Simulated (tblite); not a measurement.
# IPEA1-xTB (GB ε = 24.5, born kernel still, electronic temperature 1000 K) run of C5O5Ru (Ru(CO)5)

What is the vertical ionisation energy of C5O5Ru (Ru(CO)5) at IPEA1-xTB (GB ε = 24.5, born kernel still, electronic temperature 1000 K)? The job is set up through a Python script.

The calculation is run with tblite 0.8.0.

**1. The system as given**

C5O5Ru has 11 atoms, charge 0, and is taken as a singlet. SMILES: `[O+]#[C-]->[Ru](<-[C-]#[O+])(<-[C-]#[O+])(<-[C-]#[O+])<-[C-]#[O+]`. The shape comes from GFN2-xTB, which is rough for such elements, and wasn't checked as a minimum.

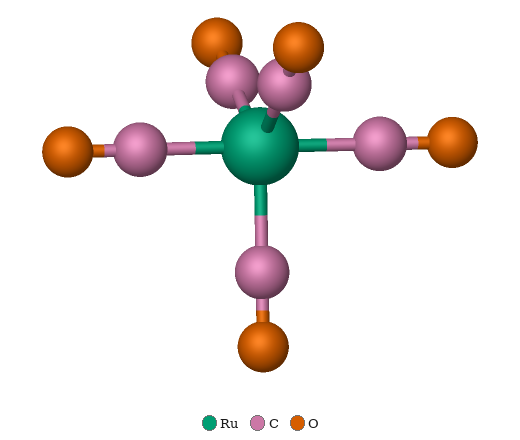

The structure, seen from a chosen angle (ruthenium teal, carbon pink, oxygen orange).

**2. The response to a field at IPEA1-xTB (GB ε = 24.5, born kernel still, electronic temperature 1000 K)**

calc.py

```python
import json
import numpy as np
from tblite.interface import Calculator
from tblite.library import ffi

symbols = ["Ru", "C", "O", "C", "O", "C", "O", "C", "O", "C", "O"]
numbers = np.array([44, 6, 8, 6, 8, 6, 8, 6, 8, 6, 8])
positions = np.array([  # bohr
    [-0.000718, 0.000907, -0.002891],
    [0.004743, -0.032182, 3.566159],
    [0.007181, -0.061189, 5.723338],
    [-0.009430, 0.010016, -3.572452],
    [-0.016006, 0.011773, -5.729839],
    [3.642296, 0.042519, -0.005159],
    [5.800873, 0.068559, 0.002268],
    [-1.835567, 3.149323, 0.015685],
    [-2.920383, 5.015654, 0.024207],
    [-1.802780, -3.164365, -0.011338],
    [-2.870211, -5.040996, -0.009997],
])

def dipole(field):
    xtb = Calculator("IPEA1-xTB", numbers, positions, charge=0, uhf=0)
    xtb.set("verbosity", 0)
    xtb.set("guess", 0)  # sad
    xtb.set("temperature", 1000 * 3.166811563e-6)  # kB T in hartree
    xtb.set("mixer-damping", 0.05)
    xtb.set("accuracy", 0.01)
    xtb.add("gb-solvation", 24.5, "still")
    xtb.add("electric-field", ffi.new("double[3]", list(field)))
    return xtb.singlepoint()

F = 0.0005  # field step, atomic units
res = dipole([0.0, 0.0, 0.0])
alpha = np.array([(dipole(F * v).get('dipole') - dipole(-F * v).get('dipole')) / (2 * F) for v in np.eye(3)])
print(f"E = {res.get('energy'):.8f} Eh")
print("polarizability tensor (bohr^3)")
for row in alpha:
    print("".join(f"{v:12.4f}" for v in row))
w = np.linalg.eigvalsh((alpha + alpha.T) / 2)
print("principal values", np.round(w, 3), " isotropic %.3f" % w.mean())
out = {k: np.asarray(res.get(k)).tolist() for k in ("energy", "gradient", "charges", "dipole", "orbital-energies", "orbital-occupations")}
out.update(symbols=symbols, positions=(positions * 0.529177210903).tolist(), alpha=alpha.tolist())
json.dump(out, open("results.json", "w"))
```

Launch:

```sh
$ python calc.py
```

Output:

```text
E = -38.93996149 Eh
polarizability tensor (bohr^3)
    123.9793      0.3274      0.1579
      0.3274    124.2444     -0.3318
      0.1579     -0.3317    132.7452
principal values [123.747 124.461 132.761]  isotropic 126.990
```

It took 0.28 s on 1 thread of Intel Xeon 6975P-C (Granite Rapids), shared host.

**3. The doublet cation**

Changes to calc.py since step 2:

```diff
@@ -22,11 +22,11 @@
 def dipole(field):
-    xtb = Calculator("IPEA1-xTB", numbers, positions, charge=0, uhf=0)
-    xtb.set("verbosity", 0)
-    xtb.set("guess", 0)  # sad
-    xtb.set("temperature", 1000 * 3.166811563e-6)  # kB T in hartree
-    xtb.set("mixer-damping", 0.05)
-    xtb.set("accuracy", 0.01)
-    xtb.add("gb-solvation", 24.5, "still")
-    xtb.add("electric-field", ffi.new("double[3]", list(field)))
-    return xtb.singlepoint()
+    calculator = Calculator("IPEA1-xTB", numbers, positions, charge=1, uhf=1)
+    calculator.set("verbosity", 0)
+    calculator.set("guess", 0)  # sad
+    calculator.set("mixer-damping", 0.05)
+    calculator.set("accuracy", 0.01)
+    calculator.set("temperature", 1000 * 3.166811563e-6)  # kB T in hartree
+    calculator.add("gb-solvation", 24.5, "still")
+    calculator.add("electric-field", ffi.new("double[3]", list(field)))
+    return calculator.singlepoint()
```

Launch:

```sh
$ python calc.py
```

Output:

```text
E = -38.50953695 Eh
polarizability tensor (bohr^3)
    169.4687      0.3510      0.0627
      0.3508    169.6358     -0.1219
      0.0627     -0.1221    136.6248
principal values [136.624 169.192 169.913]  isotropic 158.576
```

Run time: 0.2 s. Hardware: 1 thread of Intel Xeon 6975P-C (Granite Rapids), shared host.

**4. Results**

Level: IPEA1-xTB (GB ε = 24.5, born kernel still, electronic temperature 1000 K).

```
                                          quantity         value
                      singlet C5O5Ru: total energy  -38.93996 Eh
                     singlet C5O5Ru: dipole moment        0.01 D
                       singlet C5O5Ru: HOMO energy     -11.26 eV
                       singlet C5O5Ru: LUMO energy      -7.68 eV
                     singlet C5O5Ru: HOMO–LUMO gap       3.58 eV
          singlet C5O5Ru: largest force on an atom    3.179 eV/Å
        singlet C5O5Ru: mean static polarisability   127.0 bohr³
                      doublet cation: total energy  -38.50954 Eh
              doublet cation: HOMO energy (α spin)     -12.39 eV
              doublet cation: LUMO energy (α spin)      -8.47 eV
          doublet cation: largest force on an atom    5.470 eV/Å
        doublet cation: mean static polarisability   158.6 bohr³
vertical ionisation energy (to the doublet cation)     11.712 eV
```

In words: Removing an electron at fixed nuclei costs 11.71 eV (1130 kJ/mol). The largest force (singlet C5O5Ru) is 3.18 eV/Å: the shape isn't a stationary point for this species at this level. The continuum is in equilibrium with both charges, so this lies below a true vertical value in solution, where the slow polarisation stays frozen. xTB total energies overstate such differences by several eV unless an empirical shift is taken off; none is applied here. Mulliken charges (singlet C5O5Ru) run from -0.23 on Ru1 to +0.19 on C4. Mulliken charges (doublet cation) run from -0.04 on O9 to +0.23 on C4.
